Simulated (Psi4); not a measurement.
**Single-point calculation of P3H3 (part 1 of 2)**

P3H3, computed with A-CCSD(T)/6-31G**, RHF (Psi4 1.11).

The geometry comes from this level: GFN2-xTB.

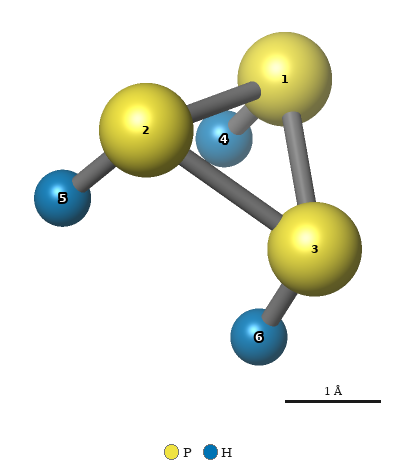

Figure 1. The structure (ball-and-stick view, seen at a tilt; atoms are numbered from 1 in the order of the input). Bond lengths as drawn: H–P 1.40 Å and P–P 2.19 Å.

Results in brief:

```json
{"quantity": "outcome", "value": "converged"}
{"quantity": "total energy", "value": "−1024.285072 hartree"}
{"quantity": "SCF energy", "value": "−1023.894764 hartree"}
{"quantity": "MP2 energy", "value": "−1024.224613 hartree"}
{"quantity": "CCSD energy", "value": "−1024.270959 hartree"}
{"quantity": "correlation energy", "value": "−0.390008 hartree"}
{"quantity": "basis functions", "value": "72"}
{"quantity": "T1 diagnostic", "value": "0.014"}
{"quantity": "HOMO of the SCF reference", "value": "−9.66 eV"}
{"quantity": "LUMO of the SCF reference", "value": "2.68 eV"}
{"quantity": "hardware", "value": "1 thread of Intel Xeon (Sapphire Rapids), 64 GiB of memory available, shared host"}
{"quantity": "wall time", "value": "19 s"}
{"quantity": "peak memory", "value": "0.36 GiB"}
```

Settings noted for this run: diis set to false; puream set to false.

Input (job.py):
```python
import psi4

psi4.set_memory(1600000000)
psi4.set_num_threads(1)
psi4.set_output_file('h3p3.out', False)

with open('h3p3.xyz') as f:
    atoms = ''.join(f.readlines()[2:])
mol = psi4.geometry('0 1\n' + atoms + '')

psi4.set_options({
    'basis': '6-31G**',
    'scf_type': 'df',
    'freeze_core': True,
    'diis': False,
    'puream': False,
    'maxiter': 100,
})

E, wfn = psi4.energy("a-ccsd(t)", return_wfn=True)
print('E =', round(E, 9))
```

File h3p3.xyz:
```
6
H3P3
P     -0.883160    -1.010910    -0.530650
P      1.264940    -0.613230    -0.328840
P     -0.065040    -0.357260     1.397420
H     -1.258410     0.252050    -1.006560
H      1.246420     0.715670    -0.771860
H     -0.304750     1.013670     1.240500
```

Run as:
```bash
python job.py
```

What the program printed:
```
Psi4 1.11 release

   => Loading Basis Set <=

    Name: 6-31G**
    Role: ORBITAL
    Keyword: BASIS

         ---------------------------------------------------------
                                   SCF
                              RHF Reference
                        1 Threads,   1525 MiB Core
         ---------------------------------------------------------

  ==> Geometry <==

    Molecular point group: c1
    Full point group: C1

    Geometry (in Angstrom), charge = 0, multiplicity = 1:

       Center              X                  Y                   Z               Mass
    ------------   -----------------  -----------------  -----------------  -----------------
         P           -0.982085785698    -0.392069357663    -0.698659033188    30.973761998420
         P            1.166014214302     0.005610642337    -0.496849033188    30.973761998420
         P           -0.163965785698     0.261580642337     1.229410966812    30.973761998420
         H           -1.357335785698     0.870890642337    -1.174569033188     1.007825032230
         H            1.147494214302     1.334510642337    -0.939869033188     1.007825032230
         H           -0.403675785698     1.632510642337     1.072490966812     1.007825032230

  Running in c1 symmetry.

  Rotational constants: A =      0.20200  B =      0.20195  C =      0.10827 [cm^-1]
  Rotational constants: A =   6055.72520  B =   6054.24019  C =   3245.91146 [MHz]
  Nuclear repulsion =  197.727106460152783

  Charge       = 0
  Multiplicity = 1
  Electrons    = 48
  Nalpha       = 24
  Nbeta        = 24

  ==> Algorithm <==

  SCF Algorithm Type is DF.
  DIIS disabled.
  MOM disabled.
  Fractional occupation disabled.
  Guess Type is SAD.
  Energy threshold   = 1.00e-08
  Density threshold  = 1.00e-08
  Integral threshold = 1.00e-12

  ==> Primary Basis <==

  Basis Set: 6-31G**
    Blend: 6-31G**
    Number of shells: 33
    Number of basis functions: 72
    Number of Cartesian functions: 72
    Spherical Harmonics?: false
    Max angular momentum: 2

   => Loading Basis Set <=

    Name: (6-31G** AUX)
    Role: JKFIT
    Keyword: DF_BASIS_SCF

  ==> Integral Setup <==

  DFHelper Memory: AOs need 0.021 GiB; user supplied 1.118 GiB.
  SCF_SUBTYPE=INCORE selected. In-core MEM_DF algorithm will be used.
  Using in-core AOs.

  ==> MemDFJK: Density-Fitted J/K Matrices <==

    J tasked:                   Yes
    K tasked:                   Yes
    wK tasked:                   No
    Memory [MiB]:              1144
    Algorithm:                 Core
    Schwarz Cutoff:           1E-12
    Mask sparsity (%):       0.2315
    Fitting Condition:        1E-10

   => Auxiliary Basis Set <=

  Basis Set: (6-31G** AUX)
    Blend: CC-PVDZ-JKFIT
    Number of shells: 135
    Number of basis functions: 465
    Number of Cartesian functions: 465
    Spherical Harmonics?: false
    Max angular momentum: 3

  Minimum eigenvalue in the overlap matrix is 7.4644630714E-03.
  Reciprocal condition number of the overlap matrix is 1.1942207571E-03.
    Using symmetric orthogonalization.

  ==> Pre-Iterations <==

  SCF Guess: Superposition of Atomic Densities via on-the-fly atomic UHF (no occupation information).

   -------------------------
    Irrep   Nso     Nmo
   -------------------------
     A         72      72
   -------------------------
    Total      72      72
   -------------------------

  ==> Iterations <==

                           Total Energy        Delta E     RMS |[F,P]|

   @DF-RHF iter SAD: -1023.67194093260377   -1.02367e+03   0.00000e+00
   @DF-RHF iter   1: -1023.85294162444984   -1.81001e-01   2.73626e-03 ADIIS
   @DF-RHF iter   2: -1023.89099948392754   -3.80579e-02   8.71321e-04 ADIIS
   @DF-RHF iter   3: -1023.89430058869800   -3.30110e-03   2.51273e-04 ADIIS
   @DF-RHF iter   4: -1023.89469190897194   -3.91320e-04   9.83517e-05
   @DF-RHF iter   5: -1023.89475014630750   -5.82373e-05   3.70996e-05
   @DF-RHF iter   6: -1023.89476068537863   -1.05391e-05   1.65776e-05
   @DF-RHF iter   7: -1023.89476291124515   -2.22587e-06   7.43832e-06
   @DF-RHF iter   8: -1023.89476343316187   -5.21917e-07   3.59777e-06
   @DF-RHF iter   9: -1023.89476356373689   -1.30575e-07   1.75345e-06
   @DF-RHF iter  10: -1023.89476359767650   -3.39396e-08   8.88480e-07
   @DF-RHF iter  11: -1023.89476360669869   -9.02219e-09   4.48790e-07
   @DF-RHF iter  12: -1023.89476360912954   -2.43085e-09   2.32879e-07
   @DF-RHF iter  13: -1023.89476360978801   -6.58474e-10   1.19593e-07
   @DF-RHF iter  14: -1023.89476360996844   -1.80421e-10   6.27030e-08
   @DF-RHF iter  15: -1023.89476361001891   -5.04770e-11   3.24775e-08
   @DF-RHF iter  16: -1023.89476361003221   -1.33014e-11   1.70918e-08
   @DF-RHF iter  17: -1023.89476361003540   -3.18323e-12   8.89633e-09
  Energy and wave function converged.

  ==> Post-Iterations <==

    Orbital Energies [Eh]
    ---------------------

    Doubly Occupied:

       1A    -79.950925     2A    -79.950907     3A    -79.950896
       4A     -7.504502     5A     -7.504258     6A     -7.504247
       7A     -5.398334     8A     -5.397912     9A     -5.397901
      10A     -5.396819    11A     -5.396808    12A     -5.396604
      13A     -5.396240    14A     -5.396070    15A     -5.396060
      16A     -0.990708    17A     -0.758966    18A     -0.758892
      19A     -0.597087    20A     -0.454699    21A     -0.454643
      22A     -0.426691    23A     -0.354887    24A     -0.354826

    Virtual:

      25A      0.098461    26A      0.106528    27A      0.118547
      28A      0.118592    29A      0.237434    30A      0.237458
      31A      0.363493    32A      0.413145    33A      0.413171
      34A      0.433630    35A      0.464761    36A      0.465324
      37A      0.465358    38A      0.512756    39A      0.512778
      40A      0.568444    41A      0.669957    42A      0.670045
      43A      0.701805    44A      0.807518    45A      0.807573
      46A      0.866274    47A      0.891431    48A      0.891546
      49A      0.914158    50A      0.982215    51A      1.010244
      52A      1.010266    53A      1.079741    54A      1.079822
      55A      1.245853    56A      1.245868    57A      1.315510
      58A      1.366610    59A      1.496237    60A      1.496391
      61A      2.386008    62A      2.386104    63A      2.400396
      64A      2.408172    65A      2.408249    66A      2.443804
      67A      2.962680    68A      3.057088    69A      3.057448
      70A      3.761208    71A      3.878815    72A      3.878880

    Final Occupation by Irrep:
              A
    DOCC [    24 ]
    NA   [    24 ]
    NB   [    24 ]

  @DF-RHF Final Energy: -1023.89476361003540

   => Energetics <=

    Nuclear Repulsion Energy =            197.7271064601527826
    One-Electron Energy =               -1811.0639746705096513
    Two-Electron Energy =                 589.4421046003214997
    Total Energy =                      -1023.8947636100353975

Computation Completed

Properties will be evaluated at   0.000000,   0.000000,   0.000000 [a0]

Properties computed using the SCF density matrix

 Multipole Moments:

 ------------------------------------------------------------------------------------
     Multipole            Electronic (a.u.)      Nuclear  (a.u.)        Total (a.u.)
 ------------------------------------------------------------------------------------

 L = 1.  Multiply by 2.5417464519 to convert [e a0] to [Debye]
 Dipole X            :          0.4559349           -0.5935209           -0.1375859
 Dipole Y            :         -2.8507890            3.7128221            0.8620331
 Dipole Z            :          0.7742687           -1.0079867           -0.2337180
 Magnitude           :                                                    0.9036897

 ------------------------------------------------------------------------------------

	total time  =          1 seconds =       0.02 minutes
 MINTS: Wrapper to libmints.

   Calculation information:
      Number of threads:                 1
      Number of atoms:                   6
      Number of AO shells:              33
      Number of SO shells:              33
      Number of primitives:             96
      Number of atomic orbitals:        72
      Number of basis functions:        72

      Number of irreps:                  1
      Integral cutoff                 1.00e-12
      Number of functions per irrep: [  72 ]

 OEINTS: Overlap, kinetic, potential, dipole, and quadrupole integrals
         stored in file 35.

      Computing two-electron integrals...done
      Computed 3273089 non-zero two-electron integrals.
        Stored in file 33.

	Wfn Parameters:
	--------------------
	Wavefunction         = CCSD_AT
	Number of irreps     = 1
	Number of MOs        = 72
	Number of active MOs = 57
	AO-Basis             = NONE
	Semicanonical        = false
	Reference            = RHF
	Print Level          = 1
```
